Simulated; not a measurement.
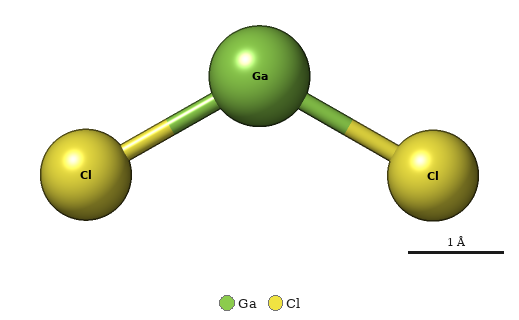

*The starting structure (ball-and-stick view, seen on its broad side). Sticks mark near contacts.*

Bond lengths as drawn: Cl–Ga 2.11 Å.

**GaCl₂: geometry relaxation**

The run: geometry relaxation of GaCl₂, multiplicity 2. Method and program: PBE0/def2-SVP, UKS.

Figures and captions count atoms from 1; the log counts them from 0 in places.

**The input**
```yaml
crystal:
  periodic: [false, false, false]
  atoms:
    - {symbol: Ga, position_ang: [-0.199400, 0.288700, -0.455700]}
    - {symbol: Cl, position_ang: [-1.735500, -0.526200, -1.643200]}
    - {symbol: Cl, position_ang: [0.581700, 2.197000, -0.881800]}
basis:
  gaussian:
    orbitals: def2-SVP
total_charge: 0
relax: {}
hamiltonian:
  xc: pbe0
magnetization:
  spin_polarized: true
  initial_magnetization: 1
```

Hardware: 1 thread of Arm Neoverse V2, 112 GiB of memory available, shared host.

Run as:
```bash
dft run input.yaml --threads 1 --pin off --max-ram 3480MiB --events-out events.jsonl --progress --plain --runs-dir runs
```

**Output**
```
The last accepted step is kept in runs//last_step.txt (removed where the run ends without a failure and the disk answers)
Functional definition: PBE0
  name "PBE0"
  parameter a = 0.25
  parameter kappa = 0.804
  parameter beta = 0.06672455060314922
  exchange = (1 - a)*pbe_x(kappa = kappa, mu = beta*pi^2/3) + a*exact_x
  correlation = pbe_c(beta = beta)
674 factors; integrals over basis functions are off by at most 3.3e-4 eV
mean field evaluation 1: about -77394.7347 eV, gradient 1.5e1 eV
mean field evaluation 2: about -77394.0326 eV, gradient 2.1e1 eV
mean field evaluation 4: about -77395.7701 eV, gradient 3.6e-1 eV
mean field evaluation 8: about -77395.7792 eV, gradient 7.4e-3 eV
mean field -77395.77919483 eV, -2844.2424246667 hartree, gradient 4.4e-5 eV, S^2 0.752586; 0 other end points of the search recorded, 0 dependent functions left out
the calculation of the forces begins
reference -77395.77921823 eV, -2844.2424255267 hartree; 33, 32 occupied and 35, 36 virtual orbitals, 674 factors
relax step   1: F+E_penalty+E_count = -77395.77919483 eV  Δ(F+E_penalty+E_count) = +0.000e0 eV  max|allowed force component| = 9.577e-1 eV/Å  Δτ_max = 0.0000 Å  (28 SCF iters, accepted)
these checks for a lower state are left out or cut short: starts, cluster_reference, orbital_swaps, neighbouring_geometries, increment
674 factors; integrals over basis functions are off by at most 2.9e-4 eV
mean field evaluation 16: about -77395.8194 eV, gradient 2.9e0 eV
mean field -77395.84338628 eV, -2844.2447836589 hartree, gradient 1.5e-5 eV, S^2 0.752959; 0 other end points of the search recorded, 0 dependent functions left out
the calculation of the forces begins
reference -77395.84340960 eV, -2844.2447845159 hartree; 33, 32 occupied and 35, 36 virtual orbitals, 674 factors
relax step   2: F+E_penalty+E_count = -77395.84338628 eV  Δ(F+E_penalty+E_count) = -6.419e-2 eV  max|allowed force component| = 1.457e-1 eV/Å  Δτ_max = 0.0367 Å  (30 SCF iters, accepted)
these checks for a lower state are left out or cut short: starts, cluster_reference, orbital_swaps, neighbouring_geometries, increment
674 factors; integrals over basis functions are off by at most 2.8e-4 eV
mean field -77395.84517072 eV, -2844.2448492359 hartree, gradient 8.0e-5 eV, S^2 0.753048; 0 other end points of the search recorded, 0 dependent functions left out
the calculation of the forces begins
reference -77395.84519402 eV, -2844.2448500922 hartree; 33, 32 occupied and 35, 36 virtual orbitals, 674 factors
relax step   3: F+E_penalty+E_count = -77395.84517072 eV  Δ(F+E_penalty+E_count) = -1.784e-3 eV  max|allowed force component| = 4.047e-3 eV/Å  Δτ_max = 0.0078 Å  (30 SCF iters, accepted)
674 factors; integrals over basis functions are off by at most 2.8e-4 eV
mean field evaluation 32: about -77394.6685 eV, gradient 1.6e1 eV
```

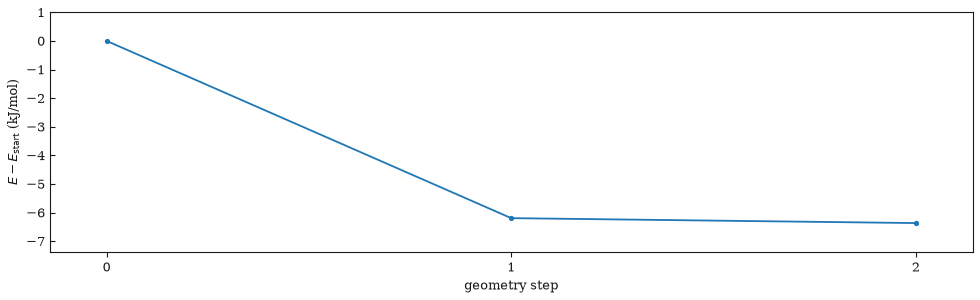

*Progress of the relaxation, step by step (the first geometry is step 0 here and step 1 in the log).*

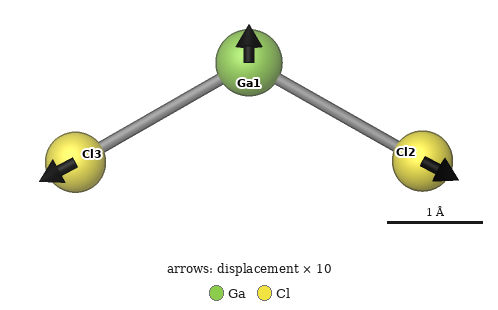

*The starting structure with the displacements as black arrows, magnified 10 times (ball-and-stick view, seen at a tilt). The two geometries are laid on each other by the best rigid fit.*

After 2 geometry steps the energy has fallen by 6.37 kJ/mol. The largest force component goes from 0.96 to 0.004 eV/Å. The largest moves after the best rigid fit, 0.044 Å, are those of Cl2 and Cl3. Largest moves by element: Cl 0.044 Å, Ga 0.041 Å. Distances before and after: Ga1–Cl2 2.106 → 2.170 Å. (Atoms are counted from 1 in the order of the input.)

```
mean field -77395.84517072 eV, -2844.2448492359 hartree, gradient 8.0e-5 eV, S^2 0.753048; 1 other end points of the search recorded, 0 dependent functions left out
the calculation of the forces begins
reference -77395.84519402 eV, -2844.2448500922 hartree; 33, 32 occupied and 35, 36 virtual orbitals, 674 factors
Total energy: -77395.84519402 eV, -2844.2448500922 hartree
Atom 0 at    -0.184528     0.267086    -0.423862 Å, force    -0.001896     0.002739    -0.004047 eV/Å
Atom 1 at    -1.767471    -0.544239    -1.667172 Å, force     0.001140    -0.001145     0.002087 eV/Å
Atom 2 at     0.598799     2.236654    -0.889666 Å, force     0.000756    -0.001594     0.001960 eV/Å
Dipole moment:     0.130392    -0.188871     0.278701 e Å
```

**Trajectory as extended XYZ (Å, eV, eV/Å), 3 frames, from step=1 to step=3**
```
3
Properties=species:S:1:pos:R:3:forces:R:3 step=1 energy=-77395.77919
Ga   -0.1994    0.2887   -0.4557    0.4021  -0.5856   0.8616
Cl   -1.7355   -0.5262   -1.6432   -0.7663  -0.3720  -0.6162
Cl    0.5817    2.1970   -0.8818    0.3642   0.9577  -0.2454
3
Properties=species:S:1:pos:R:3:forces:R:3 step=2 energy=-77395.84339
Ga   -0.1874    0.2712   -0.4299    0.0626  -0.0909   0.1339
Cl   -1.7622   -0.5418   -1.6629   -0.1165  -0.0548  -0.0949
Cl    0.5964    2.2301   -0.8879    0.0539   0.1457  -0.0390
3
Properties=species:S:1:pos:R:3:forces:R:3 step=3 energy=-77395.84517
Ga   -0.1845    0.2671   -0.4239   -0.0019   0.0027  -0.0040
Cl   -1.7675   -0.5442   -1.6672    0.0011  -0.0011   0.0021
Cl    0.5988    2.2367   -0.8897    0.0008  -0.0016   0.0020
```

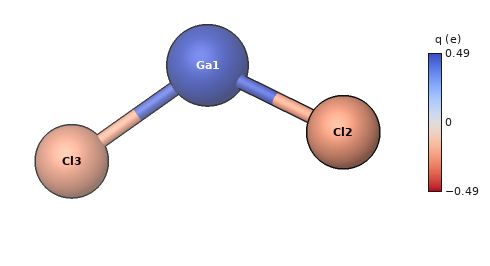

*Mulliken charges, as the colour of each atom (ball-and-stick view, seen at a tilt; atoms are numbered from 1 in the order of the input).*

By element: Ga +0.47 and Cl −0.23 e.

**Key numbers**

- outcome: converged
- total energy: −2844.244850 hartree
- basis functions: 68
- largest force: 0.005 eV/Å
- ⟨S²⟩: 0.753
- SCF solution under orbital rotations: stable
- dipole moment: 1.73 D
- wall time: 14 s
- peak memory: 0.18 GiB
